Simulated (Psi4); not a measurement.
C2H2ClGa: single-point calculation

The run: single-point calculation of C2H2ClGa, SMILES C#[C][GaH][Cl]. Method and program: r2SCAN/def2-SVP, RKS (Psi4 1.11).

The run did not end well. The geometry comes from this level: PBE0-D4/def2-TZVP.

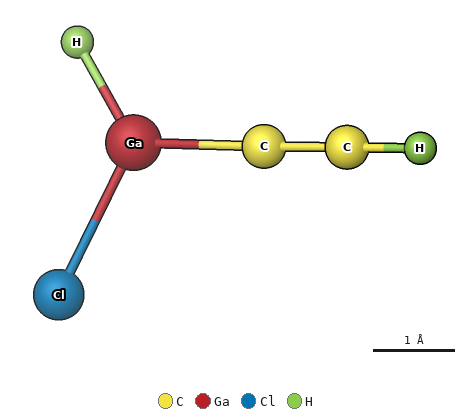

Figure 1. The structure as given in the input (ball-and-stick view, seen at a tilt). Sticks mark near contacts. Bond lengths as drawn: Cl–Ga 2.14 Å, C–C 1.21 Å, C–Ga 1.90 Å, C–H 1.07 Å and Ga–H 1.55 Å.

Outcome:

| quantity | value |
| --- | --- |
| outcome | not converged |
| hardware | 1 thread of AMD EPYC (Zen 3), 192 GiB of memory available, shared host |
| wall time | 7.8 s |
| peak memory | 0.83 GiB |

What went wrong:

The run did not converge: “ADIIS minimization failed. File a bug, and include your entire input and output files.” Its last values are not results.

Input file (calc.inp):
```
memory 1600 mb

molecule system {
  0 1
  C      0.577800     1.057900    -1.454500
  C      0.247000     0.412500    -0.488700
  Ga    -0.252900    -0.587200     1.048000
  Cl    -1.745400    -2.085600     0.724100
  H      0.867100     1.625700    -2.309900
  H      0.306500    -0.423300     2.481100
  symmetry c1
}

set {
  basis def2-SVP
  scf_type df
  damping_percentage 30
}

energy_value, wavefunction = energy("r2scan", return_wfn=True)
print_variables()
```

Launch command:
```bash
psi4 calc.inp calc.out -n 1
```

The program's output:
```
Psi4 1.11 release

   => Loading Basis Set <=

    Name: DEF2-SVP
    Role: ORBITAL
    Keyword: BASIS

         ---------------------------------------------------------
                                   SCF
                              RKS Reference
                        1 Threads,   1525 MiB Core
         ---------------------------------------------------------

  ==> Geometry <==

    Molecular point group: c1
    Full point group: C1

    Geometry (in Angstrom), charge = 0, multiplicity = 1:

       Center              X                  Y                   Z               Mass
    ------------   -----------------  -----------------  -----------------  -----------------
         C            1.096509029342     1.785692099164    -2.027273791306    12.000000000000
         C            0.765709029342     1.140292099164    -1.061473791306    12.000000000000
         GA           0.265809029342     0.140592099164     0.475226208694    68.925573500000
         CL          -1.226690970658    -1.357807900836     0.151326208694    34.968852682000
         H            1.385809029342     2.353492099164    -2.882673791306     1.007825032230
         H            0.825209029342     0.304492099164     1.908326208694     1.007825032230

  Running in c1 symmetry.

  Rotational constants: A =      0.29891  B =      0.06972  C =      0.05653 [cm^-1]
  Rotational constants: A =   8961.08555  B =   2090.02813  C =   1694.75417 [MHz]
  Nuclear repulsion =  282.712589753474390

  Charge       = 0
  Multiplicity = 1
  Electrons    = 62
  Nalpha       = 31
  Nbeta        = 31

  ==> Algorithm <==

  SCF Algorithm Type is DF.
  DIIS enabled.
  MOM disabled.
  Fractional occupation disabled.
  Guess Type is SAD.
  Energy threshold   = 1.00e-06
  Density threshold  = 1.00e-06
  Integral threshold = 1.00e-12

  ==> Primary Basis <==

  Basis Set: DEF2-SVP
    Blend: DEF2-SVP
    Number of shells: 38
    Number of basis functions: 88
    Number of Cartesian functions: 94
    Spherical Harmonics?: true
    Max angular momentum: 2

  ==> DFT Potential <==

   => LibXC <=

    Version 7.1.2

   => Composite Functional: R2SCAN <=

    r2SCAN Meta-GGA XC Functional  (0.1021/acs.jpclett.0c02405)

    Deriv               =              1
    GGA                 =           TRUE
    Meta                =           TRUE

    Exchange Hybrid     =          FALSE
    MP2 Hybrid          =          FALSE

   => Exchange Functionals <=

    1.0000   XC_MGGA_X_R2SCAN

   => Correlation Functionals <=

    1.0000   XC_MGGA_C_R2SCAN

   => LibXC Density Thresholds  <==

    XC_MGGA_C_R2SCAN:  1.00E-15
    XC_MGGA_X_R2SCAN:  1.00E-11

   => Molecular Quadrature <=

    Radial Scheme          =       TREUTLER
    Pruning Scheme         =           NONE
    Nuclear Scheme         =       TREUTLER

    Blocking Scheme        =         OCTREE
    BS radius alpha        =              1
    Pruning alpha          =              1
    Radial Points          =             75
    Spherical Points       =            302
    Total Points           =         130045
    Total Blocks           =           1034
    Max Points             =            255
    Max Functions          =             82
    Weights Tolerance      =       1.00E-15

   => Loading Basis Set <=

    Name: (DEF2-SVP AUX)
    Role: JKFIT
    Keyword: DF_BASIS_SCF

  ==> Integral Setup <==

  DFHelper Memory: AOs need 0.036 GiB; user supplied 0.546 GiB.
  SCF_SUBTYPE=INCORE selected. In-core MEM_DF algorithm will be used.
  Using in-core AOs.

  ==> MemDFJK: Density-Fitted J/K Matrices <==

    J tasked:                   Yes
    K tasked:                    No
    wK tasked:                   No
    Memory [MiB]:               558
    Algorithm:                 Core
    Schwarz Cutoff:           1E-12
    Mask sparsity (%):       5.1911
    Fitting Condition:        1E-10

   => Auxiliary Basis Set <=

  Basis Set: (DEF2-SVP AUX)
    Blend: DEF2-UNIVERSAL-JKFIT
    Number of shells: 160
    Number of basis functions: 580
    Number of Cartesian functions: 744
    Spherical Harmonics?: true
    Max angular momentum: 5

  Cached 100.0% of DFT collocation blocks in 0.572 [GiB].

  Minimum eigenvalue in the overlap matrix is 7.8913804847E-04.
  Reciprocal condition number of the overlap matrix is 1.8456970543E-04.
    Using symmetric orthogonalization.

  ==> Pre-Iterations <==

  SCF Guess: Superposition of Atomic Densities via on-the-fly atomic UHF (no occupation information).

   -------------------------
    Irrep   Nso     Nmo
   -------------------------
     A         88      88
   -------------------------
    Total      88      88
   -------------------------

  ==> Iterations <==

                           Total Energy        Delta E     RMS |[F,P]|

   @DF-RKS iter SAD: -2458.46391328935078   -2.45846e+03   0.00000e+00
   @DF-RKS iter   1: -2459.77244049610727   -1.30853e+00   3.03326e-02 DIIS/ADIIS
   @DF-RKS iter   2: -2409.54111961004128    5.02313e+01   9.41499e-02 DIIS/ADIIS/DAMP=30%

Exception: ADIIS minimization failed. File a bug, and include your entire input and output files.

Printing out the relevant lines from the Psithon --> Python processed input file:
    ""","system")
    core.IO.set_default_namespace("system")
    core.set_global_option("BASIS", "def2-SVP")
    core.set_global_option("SCF_TYPE", "df")
    core.set_global_option("DAMPING_PERCENTAGE", 30)
--> energy_value, wavefunction = energy("r2scan", return_wfn=True)
    print_variables()

!----------------------------------------------------------------------------------!
!                                                                                  !
!  ADIIS minimization failed. File a bug, and include your entire input and output !
!     files.                                                                       !
!                                                                                  !
!----------------------------------------------------------------------------------!

    Psi4 run time: 0:00:06.10
```
